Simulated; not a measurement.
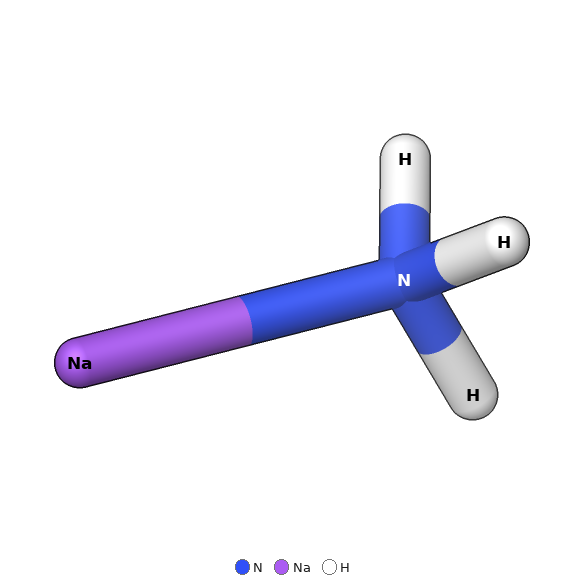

The picture comes from a calculation with the program.

A stick model of a molecule. Every bond is drawn as one stick, whatever its order.

State: charge +1, singlet.

Identify the structure.

Formula H3NNa(+). The point group is C3v. Coordination: 1 N tetrahedral.

The PBE0-D4/def2-TZVP run behind this (5 atoms in its input) took 3 s of wall time on 2 threads of Intel Xeon Platinum 8488C. The host was shared, so the time is rough. The program was a development build.
